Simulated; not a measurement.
**Geometry relaxation of ZnH6C2**

System: ZnH6C2 (molecule in a box, 9 atoms in the cell).
Method: DFT PBE, scalar-relativistic, plane waves, PAW, no spin polarisation.

It belongs to a series of runs on one base structure; here: gas reference in a box. Figures and captions count atoms from 1; the log counts them from 0 in places.

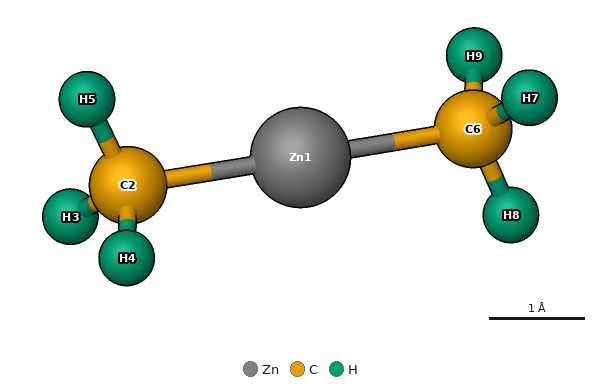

The structure as given in the input (ball-and-stick view of the molecule without its box, seen at a tilt; atoms are numbered from 1 in the order of the input). Bond lengths as drawn: C–H 1.07 to 1.10 Å and C–Zn 1.92 to 1.94 Å.

## Input
```yaml
crystal:
  lattice:
    - [14.0, 0.0, 0.0]
    - [0.0, 14.5, 0.0]
    - [0.0, 0.0, 15.6193090117]
  atoms:
    - { symbol: Zn, position: [0.5004963305, 0.4993744764, 0.4996632136] }
    - { symbol: C, position: [0.4985696777, 0.5003932103, 0.6227330836] }
    - { symbol: H, position: [0.4271109389, 0.4992954803, 0.6475058415] }
    - { symbol: H, position: [0.5359328818, 0.4393743432, 0.6459408872] }
    - { symbol: H, position: [0.5358793067, 0.5610121699, 0.6478717467] }
    - { symbol: C, position: [0.4985504472, 0.4996774614, 0.3752340941] }
    - { symbol: H, position: [0.5728890611, 0.5002224403, 0.3521282533] }
    - { symbol: H, position: [0.4634303358, 0.4389878301, 0.3529985966] }
    - { symbol: H, position: [0.4632572912, 0.5608055487, 0.3527124229] }
  symmetry: { detect: false }
basis:
  ecutwfc: 420
kpoints:
  mp_grid: { grid: [1, 1, 1] }
hamiltonian:
  xc: pbe
scf:
  occupations: { method: gaussian, width: 0.005 }
output:
  forces: true
  eigenvalues: true
relax:
  adjacent_minimum: "off"
  f_tol: 0.01
  max_steps: 120
```

Machine: 4 threads of Arm Neoverse V1, 24 GiB of memory available, shared host.

Command:
```bash
dft run input.yaml --threads 4 --pin off --max-ram 11264MiB --backend cpu --events-out ev --progress --plain --runs-dir out
```

## The program's output
```
Engine: dft, aarch64-unknown-linux-gnu
Pseudopotentials: kind: paw
Pseudopotential: Zn, paw, valence charge 12, recommended cutoff 420 eV (normal), Zn.paw
Pseudopotential: C, paw, valence charge 4, recommended cutoff 420 eV (normal), C.paw
Pseudopotential: H, paw, valence charge 1, recommended cutoff 420 eV (normal), H.paw
Functional definition: PBE
  parameter kappa = 0.804
  parameter beta = 0.06672455060314922
  exchange = pbe_x(kappa = kappa, mu = beta*pi^2/3)
  correlation = pbe_c(beta = beta)
Crystal: 9 atoms, lattice volume = 3170.720 Å³
Basis set: ecut = 420 eV, 62019 PW (Γ), exchange–correlation on 192×200×216 points (8 copies of the dense FFT grid, shifted against one another)
Bands: 22, of which v1, the nominal top of the filled ones, is band 13 counted from 1 (12 counted from 0)
Symmetry: 1 space group operations
k-points: 1
Non-local potential: Zn, projectors of the file, l = 0: 2, l = 1: 2, l = 2: 3, l = 3: 1
Non-local potential: C, projectors of the file, l = 0: 2, l = 1: 2, l = 2: 1
Non-local potential: H, projectors of the file, l = 0: 2, l = 1: 1
PAW form: soft (Blöchl's): semilocal exchange-correlation on the pseudo side does not see the compensation charge
PAW one-centre angular grid: Zn, 590 points (default); XC on 64 Gauss nodes
PAW one-centre angular grid: C, 110 points (default); XC on 64 Gauss nodes
PAW one-centre angular grid: H, 110 points (default); XC on 64 Gauss nodes
Initial density: superposition of atomic densities (neutral atoms: chi_scale 0, normalization atom), corrected by the library's trained network
Initial wavefunctions: pseudopotential atomic-orbital guess
Functional: x = pbe(κ = 0.804, μ = 0.2195149727645171), c = pbe(β = 0.06672455060314922)
SCF iter   1: F=—  HF=-3916.584664 eV  |F-HF|=—  |Δ(HF+E_count)|=         —  Δρ=1.02e-3  dr2=5.06e-2  ethr=1.77e-3  ⟨swp⟩=15.0  Hψ=213  notcnv=0
preconditioner: auto → Resta (q_TF=auto, 1.225 Å⁻¹)  ε∞=1.1  [insulator: Δε(μ)=5.172 eV  Ē_g=9.533 eV  σ=0.005 eV  W_gap=1.00  n_scr=90 (ndim 8)  ℏωp=3.1 eV  f_vac=0.896  D(μ)=0.00/eV (n_scr^D=0)  ε∞_Penn≈1.1  vacuum switching on, ρ_ref=6.6e-3 e/Å³]
SCF iter   2: F=—  HF=-3916.588515 eV  |F-HF|=—  |Δ(HF+E_count)|=   3.85e-3  Δρ=4.87e-4  dr2=8.24e-3  ethr=1.95e-4  ⟨swp⟩=4.0  Hψ=54  notcnv=0  defer=4
SCF iter   3: F=—  HF=-3916.592439 eV  |F-HF|=—  |Δ(HF+E_count)|=   3.92e-3  Δρ=1.57e-4  dr2=1.42e-3  ethr=3.17e-5  ⟨swp⟩=3.0  Hψ=40  notcnv=0  defer=4
SCF iter   4: F=—  HF=-3916.595012 eV  |F-HF|=—  |Δ(HF+E_count)|=   2.57e-3  Δρ=1.54e-4  dr2=4.22e-4  ethr=5.47e-6  ⟨swp⟩=5.0  Hψ=53  notcnv=0  defer=4
SCF iter   5: F=—  HF=-3916.594957 eV  |F-HF|=—  |Δ(HF+E_count)|=   5.53e-5  Δρ=2.32e-5  dr2=1.44e-5  ethr=1.62e-6  ⟨swp⟩=5.0  Hψ=50  notcnv=0  defer=4
iter 6 did not close the SCF: its close was put off until two iterations running show no level that it waits for move by more than its bar (scf_convergence_deferred on its scf_iter line)
SCF iter   6: F=-3916.594975 eV  HF=-3916.594975 eV  |F-HF|=1.82e-7  |Δ(HF+E_count)|=   1.84e-5  Δρ=4.82e-6  dr2=9.60e-7  ethr=9.62e-9  ⟨swp⟩=19.0  Hψ=183  notcnv=0
iter 7 did not close the SCF: its close was put off until two iterations running show no level that it waits for move by more than its bar (scf_convergence_deferred on its scf_iter line)
SCF iter   7: F=-3916.594975 eV  HF=-3916.594975 eV  |F-HF|=2.21e-7  |Δ(HF+E_count)|=   3.75e-8  Δρ=1.39e-6  dr2=6.84e-8  ethr=3.69e-9  ⟨swp⟩=11.0  Hψ=133  notcnv=0
SCF iter   8: F=-3916.594976 eV  HF=-3916.594975 eV  |F-HF|=9.33e-8  |Δ(HF+E_count)|=   1.54e-7  Δρ=6.59e-7  dr2=1.55e-8  ethr=2.63e-10  ⟨swp⟩=8.0  Hψ=106  notcnv=0
SCF 1 converged in 8 iterations: F = -3916.594976 eV  dr2 = 1.55e-8
  greatest PAW one-centre occupation: 0.987 electrons in one spin orbital (limit 2), on the Zn atom at site 0 (counted from 0), in its partial waves of l = 2
relax step   1: F+E_penalty+E_count = -3916.59497552 eV  Δ(F+E_penalty+E_count) = +0.000e0 eV  max|allowed force component| = 1.103e0 eV/Å  Δτ_max = 0.0000 Å  (8 SCF iters, dr2 threshold 2.50e-6 eV, accepted)
Initial density: handed on by an earlier stage of this run
Initial wavefunctions: those handed on with the density
iter 1 solved again at ethr=6.85e-5 eV; its pass at ethr=3.10e-3 eV (dr2=1.78e-2 eV) is discarded
SCF iter   1: F=—  HF=-3916.645889 eV  |F-HF|=—  |Δ(HF+E_count)|=         —  Δρ=8.53e-4  dr2=1.90e-2  ethr=6.85e-5  ⟨swp⟩=3.0  Hψ=90  notcnv=0  defer=4
preconditioner: auto → Resta (q_TF=auto, 1.225 Å⁻¹)  ε∞=1.1  [insulator: Δε(μ)=5.110 eV  Ē_g=10.500 eV  σ=0.005 eV  W_gap=1.00  n_scr=90 (ndim 8)  ℏωp=3.4 eV  f_vac=0.932  D(μ)=0.00/eV (n_scr^D=0)  ε∞_Penn≈1.1  vacuum switching on, ρ_ref=8.0e-3 e/Å³]
SCF iter   2: F=—  HF=-3916.641656 eV  |F-HF|=—  |Δ(HF+E_count)|=   4.23e-3  Δρ=3.22e-4  dr2=2.12e-3  ethr=6.85e-5  ⟨swp⟩=3.0  Hψ=37  notcnv=0  defer=4
SCF iter   3: F=—  HF=-3916.641331 eV  |F-HF|=—  |Δ(HF+E_count)|=   3.25e-4  Δρ=1.58e-4  dr2=2.71e-4  ethr=8.14e-6  ⟨swp⟩=3.0  Hψ=37  notcnv=0  defer=4
SCF iter   4: F=-3916.641373 eV  HF=-3916.641413 eV  |F-HF|=4.01e-5  |Δ(HF+E_count)|=   8.20e-5  Δρ=5.35e-5  dr2=4.97e-5  ethr=2.93e-7  ⟨swp⟩=15.0  Hψ=170  notcnv=0
SCF 2 converged in 4 iterations: F = -3916.641373 eV  dr2 = 4.97e-5
relax step   2: F+E_penalty+E_count = -3916.64137270 eV  Δ(F+E_penalty+E_count) = -4.640e-2 eV  max|allowed force component| = 4.654e-1 eV/Å  Δτ_max = 0.0287 Å  (4 SCF iters, dr2 threshold 7.61e-5 eV, accepted)
SCF iter   1: F=—  HF=-3916.649828 eV  |F-HF|=—  |Δ(HF+E_count)|=         —  Δρ=3.89e-4  dr2=3.29e-3  ethr=1.77e-4  ⟨swp⟩=3.0  Hψ=60  notcnv=0  defer=4
preconditioner: auto → Resta (q_TF=auto, 1.225 Å⁻¹)  ε∞=1.1  [insulator: Δε(μ)=5.203 eV  Ē_g=10.526 eV  σ=0.005 eV  W_gap=1.00  n_scr=90 (ndim 8)  ℏωp=3.4 eV  f_vac=0.932  D(μ)=0.00/eV (n_scr^D=0)  ε∞_Penn≈1.1  vacuum switching on, ρ_ref=8.0e-3 e/Å³]
SCF iter   2: F=—  HF=-3916.649087 eV  |F-HF|=—  |Δ(HF+E_count)|=   7.41e-4  Δρ=1.45e-4  dr2=2.97e-4  ethr=1.26e-5  ⟨swp⟩=2.0  Hψ=48  notcnv=0  defer=4
SCF iter   3: F=—  HF=-3916.649100 eV  |F-HF|=—  |Δ(HF+E_count)|=   1.29e-5  Δρ=6.86e-5  dr2=5.92e-5  ethr=1.14e-6  ⟨swp⟩=4.0  Hψ=37  notcnv=0  defer=4
SCF iter   4: F=-3916.649110 eV  HF=-3916.649120 eV  |F-HF|=9.53e-6  |Δ(HF+E_count)|=   1.98e-5  Δρ=2.29e-5  dr2=9.51e-6  ethr=5.21e-8  ⟨swp⟩=17.0  Hψ=159  notcnv=0
SCF 3 converged in 4 iterations: F = -3916.649110 eV  dr2 = 9.51e-6
relax step   3: F+E_penalty+E_count = -3916.64911040 eV  Δ(F+E_penalty+E_count) = -7.738e-3 eV  max|allowed force component| = 6.226e-3 eV/Å  Δτ_max = 0.0128 Å  (4 SCF iters, dr2 threshold 1.35e-5 eV, accepted)
iter 1 solved again at ethr=3.67e-8 eV; its pass at ethr=3.10e-3 eV (dr2=9.55e-6 eV) is discarded
SCF iter   1: F=—  HF=-3916.649103 eV  |F-HF|=—  |Δ(HF+E_count)|=         —  Δρ=2.32e-5  dr2=9.56e-6  ethr=3.67e-8  ⟨swp⟩=1.0  Hψ=68  notcnv=0
preconditioner: auto → Resta (q_TF=auto, 1.225 Å⁻¹)  ε∞=1.1  [insulator: Δε(μ)=5.221 eV  Ē_g=10.569 eV  σ=0.005 eV  W_gap=1.00  n_scr=90 (ndim 8)  ℏωp=3.4 eV  f_vac=0.932  D(μ)=0.00/eV (n_scr^D=0)  ε∞_Penn≈1.1  vacuum switching on, ρ_ref=8.1e-3 e/Å³]
SCF iter   2: F=—  HF=-3916.649120 eV  |F-HF|=—  |Δ(HF+E_count)|=   1.69e-5  Δρ=1.49e-5  dr2=3.95e-6  ethr=3.67e-8  ⟨swp⟩=2.0  Hψ=34  notcnv=0
SCF iter   3: F=—  HF=-3916.649118 eV  |F-HF|=—  |Δ(HF+E_count)|=   1.54e-6  Δρ=5.40e-6  dr2=3.44e-7  ethr=1.52e-8  ⟨swp⟩=2.0  Hψ=28  notcnv=0
SCF iter   4: F=-3916.649119 eV  HF=-3916.649119 eV  |F-HF|=7.11e-9  |Δ(HF+E_count)|=   5.86e-7  Δρ=1.25e-6  dr2=5.05e-8  ethr=3.85e-10  ⟨swp⟩=14.0  Hψ=130  notcnv=0
SCF 4 converged in 4 iterations: F = -3916.649119 eV  dr2 = 5.05e-8
relax step   4: F+E_penalty+E_count = -3916.64911885 eV  Δ(F+E_penalty+E_count) = -8.456e-6 eV  max|allowed force component| = 6.239e-3 eV/Å  Δτ_max = 0.0000 Å  (4 SCF iters, accepted)
```

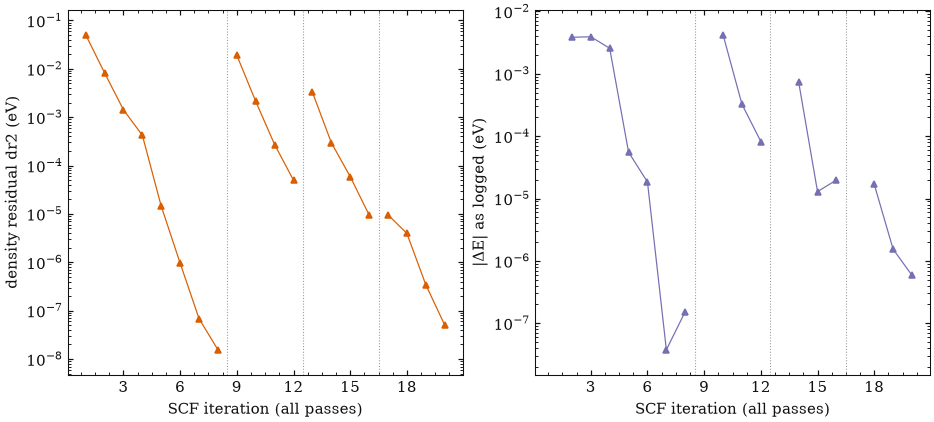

Convergence of the self-consistent field: density residual dr2 and size of the energy change against the SCF iteration. The dotted lines part the SCF passes of the relaxation: geometry steps, rejected trials and re-solves on a re-selected basis. The passes take 8, 4, 4 and 4 iterations.

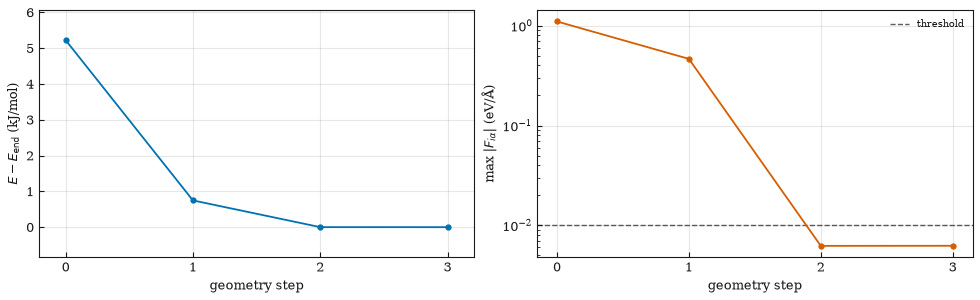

Progress of the relaxation, step by step (the first geometry is step 0 here and step 1 in the log).

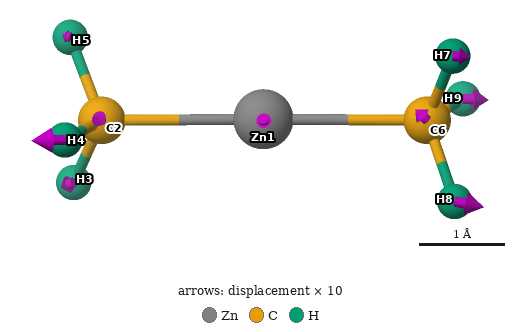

The starting structure with the displacements as pink arrows, magnified 10 times (ball-and-stick view of the molecule without its box, seen on its broad side). The two geometries are laid on each other by the best rigid fit. H4 moves most after the best rigid fit: 0.041 Å. By element the largest moves are H 0.041 Å, C 0.020 Å, Zn 0.016 Å. Among the contacts that change: C2–H3 1.073 → 1.099 Å, Zn1–C6 1.944 → 1.930 Å, C2–H4 1.090 → 1.099 Å, Zn1–C2 1.923 → 1.930 Å. Among the angles that change: H8–C6–H9 111.2° → 107.8°, Zn1–C6–H7 108.3° → 111.1°, Zn1–C2–H4 108.6° → 111.1°. Over 3 geometry steps the energy falls by 5.22 kJ/mol. Largest force component: 1.1 eV/Å at the start, 0.0062 eV/Å at the end. (Atoms are counted from 1 in the order of the input.)

```
SCF converged after 4 iterations
Free energy (F): -3916.649119 eV
Harris-Foulkes:  -3916.649119 eV  (|F-HF|=7.11e-9)
Internal energy: -3916.649119 eV  (E = F + TS)
E sigma→0 (E₀):  -3916.649119 eV
Fermi energy:    -3.287992 eV
--- Per-component energies (eV) ---
  E_band       = -269.927226
  E_kinetic    = 393.416889
  E_local      = -6111.529042  (includes V_loc(G=0)·N_el)
  E_nonlocal   = 673.340311
  E_hartree    = 2710.454054
  E_xc         = -286.871649
  E_vxc        = -239.530729  (∫ρ·V_xc dr)
  E_paw        = -2025.131509  (= ΣΔE_a)
  E_vpaw       = -406.517644  (= ΣTr[D̂ρ^β])
  E_aug_tail   = -0.008484  (compensation charges beyond the density's cutoff)
  E_ewald      = 729.680311
  E_smearing   = -0.000000  (= −TS)
  E_closure    = 0.000000  (closes the sum)
  Σ components = -3916.649119   (vs F -3916.649119, Δ=0.00e0)
--- Forces (eV/Å), atoms counted from 1 ---
  atom   1  Zn     0.00071727    -0.00001114    -0.00100166
  atom   2  C     -0.00360434    -0.00091695    -0.00266152
  atom   3  H     -0.00364159     0.00015870     0.00339372
  atom   4  H      0.00365329    -0.00517339     0.00594725
  atom   5  H      0.00372684     0.00575225     0.00566479
  atom   6  C     -0.00201486    -0.00236097     0.00058791
  atom   7  H      0.00625645    -0.00003638    -0.00387460
  atom   8  H     -0.00167255    -0.00281088    -0.00337441
  atom   9  H     -0.00326340     0.00540906    -0.00471515
  max |Σ_I F_I| component: 1.57e-4 eV/Å
--- Band table (eV) ---
  k-point 0: bands = ["-16.3502", "-16.0747", "-10.9062", "-10.7684", "-10.7682", "-10.5764", "-10.5764", "-9.1067", "-9.1061", "-8.6548", "-8.6545", "-7.5231", "-5.8981", "-0.6779", "-0.4131", "-0.4110", "0.1479", "0.3334", "0.6037", "0.6767", "0.6975", "0.7147"]
--- Relaxed structure (4 steps of the walk, 4 accepted, 0 SCFs on fresh bases) ---
  F+E_penalty+E_count = -3916.64911885 eV   max|allowed force component| = 6.239e-3 eV/Å
  atoms:
    - { symbol: Zn, position: [0.499530248056286, 0.49991999721833436, 0.4996485570722355] }
    - { symbol: C, position: [0.4995618604434648, 0.4998694691839308, 0.6231871653377589] }
    - { symbol: H, position: [0.42632741884187275, 0.4995545327184209, 0.6485470813694627] }
    - { symbol: H, position: [0.5364626911585066, 0.4387493513026697, 0.6484425178500197] }
    - { symbol: H, position: [0.5359353901733096, 0.5612470455756577, 0.6485143825951973] }
    - { symbol: C, position: [0.49957231533309643, 0.499947524933985, 0.3761070572793734] }
    - { symbol: H, position: [0.5728204159228594, 0.5001314963485216, 0.35079088567722266] }
    - { symbol: H, position: [0.4631109127881645, 0.4386149865255328, 0.3507610838520069] }
    - { symbol: H, position: [0.4627950181824408, 0.561108556792947, 0.35078940846672285] }
```

## Trajectory as extended XYZ (Å, eV, eV/Å), 4 frames, from step=1 to step=4
```
9
Lattice="14.0000 0.0000 0.0000 0.0000 14.5000 0.0000 0.0000 0.0000 15.6193" Properties=species:S:1:pos:R:3:forces:R:3 step=1 energy=-3916.59498
Zn    7.0069    7.2409    7.8044   -0.1376   0.0935  -0.2353
C     6.9800    7.2557    9.7267    0.7277   0.0690  -0.4013
H     5.9796    7.2398   10.1136   -0.8000   0.0181   0.3134
H     7.5031    6.3709   10.0892    0.1348  -0.2534   0.1925
H     7.5023    8.1347   10.1193    0.0149   0.1078   0.0641
C     6.9797    7.2453    5.8609    1.1034   0.2313   1.0254
H     8.0204    7.2532    5.5000   -0.1161  -0.0324  -0.0937
H     6.4880    6.3653    5.5136   -0.5111  -0.8181  -0.5021
H     6.4856    8.1317    5.5091   -0.4160   0.5843  -0.3631
9
Lattice="14.0000 0.0000 0.0000 0.0000 14.5000 0.0000 0.0000 0.0000 15.6193" Properties=species:S:1:pos:R:3:forces:R:3 step=2 energy=-3916.64137
Zn    6.9939    7.2498    7.8054   -0.0272   0.0026  -0.1432
C     6.9882    7.2506    9.7338    0.2591   0.0016  -0.1448
H     5.9710    7.2427   10.1257   -0.2481   0.0088   0.1157
H     7.5096    6.3642   10.1163    0.0164  -0.0609   0.0500
H     7.5050    8.1361   10.1261   -0.0069   0.0423   0.0315
C     6.9879    7.2465    5.8645    0.3889   0.0848   0.4656
H     8.0202    7.2530    5.4848   -0.0415  -0.0138  -0.0305
H     6.4869    6.3571    5.4889   -0.1786  -0.2315  -0.1847
H     6.4828    8.1377    5.4913   -0.1571   0.1646  -0.1579
9
Lattice="14.0000 0.0000 0.0000 0.0000 14.5000 0.0000 0.0000 0.0000 15.6193" Properties=species:S:1:pos:R:3:forces:R:3 step=3 energy=-3916.64911
Zn    6.9934    7.2488    7.8042    0.0004   0.0000  -0.0009
C     6.9939    7.2481    9.7338   -0.0033  -0.0008  -0.0027
H     5.9686    7.2435   10.1299   -0.0036   0.0001   0.0030
H     7.5105    6.3619   10.1282    0.0036  -0.0050   0.0055
H     7.5031    8.1381   10.1293    0.0038   0.0056   0.0054
C     6.9940    7.2492    5.8745   -0.0016  -0.0025   0.0001
H     8.0195    7.2519    5.4791    0.0063   0.0000  -0.0037
H     6.4836    6.3599    5.4786   -0.0016  -0.0031  -0.0029
H     6.4791    8.1361    5.4791   -0.0032   0.0056  -0.0043
9
Lattice="14.0000 0.0000 0.0000 0.0000 14.5000 0.0000 0.0000 0.0000 15.6193" Properties=species:S:1:pos:R:3:forces:R:3 step=4 energy=-3916.64912
Zn    6.9934    7.2488    7.8042    0.0007   0.0000  -0.0010
C     6.9939    7.2481    9.7338   -0.0036  -0.0009  -0.0027
H     5.9686    7.2435   10.1299   -0.0036   0.0002   0.0034
H     7.5105    6.3619   10.1282    0.0037  -0.0052   0.0059
H     7.5031    8.1381   10.1293    0.0037   0.0058   0.0057
C     6.9940    7.2492    5.8745   -0.0020  -0.0024   0.0006
H     8.0195    7.2519    5.4791    0.0063   0.0000  -0.0039
H     6.4836    6.3599    5.4786   -0.0017  -0.0028  -0.0034
H     6.4791    8.1361    5.4791   -0.0033   0.0054  -0.0047
```

## Summary

```json
{"quantity": "outcome", "value": "converged"}
{"quantity": "electrons treated", "value": "26"}
{"quantity": "free energy", "value": "−3916.6491 eV"}
{"quantity": "Fermi energy", "value": "−3.288 eV"}
{"quantity": "gap on the k-point mesh", "value": "5.22 eV"}
{"quantity": "final volume", "value": "3170.72 Å³"}
{"quantity": "largest force (length of the vector) at the end", "value": "0.009 eV/Å"}
{"quantity": "wall time", "value": "13 s (CPU time 48 s)"}
{"quantity": "peak memory", "value": "1.4 GiB"}
```
